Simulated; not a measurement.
# Electron bands of SnSeS

Two layers of SnSeS, with a = 3.705 Å in the plane. The plot shows bands computed with LDA (a plane-wave cutoff of 420 eV and 6 × 6 × 1 k-points). Dots are the computed points. Zero is the top of the valence band.

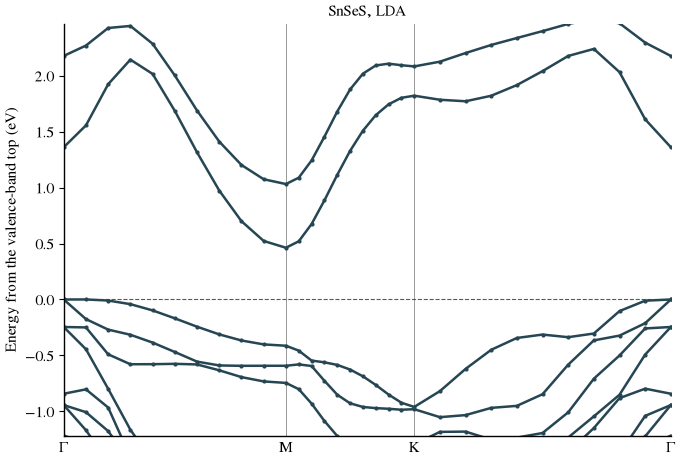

## Questions

1. Where on the path is the highest filled state?
2. Where does the lowest empty state lie?
3. Is the gap on this path direct, and how large is it?

## Answers

1. At Γ.
2. At M.
3. Indirect, 0.46 eV; the smallest vertical gap is 0.88 eV.

Spin–orbit coupling is left out.

Run time: 16 s on 4 threads of Arm Neoverse V1, shared host (SCF and bands, LDA, SnSeS, 6 atoms, k-mesh 6×6×1, cutoff 420 eV).
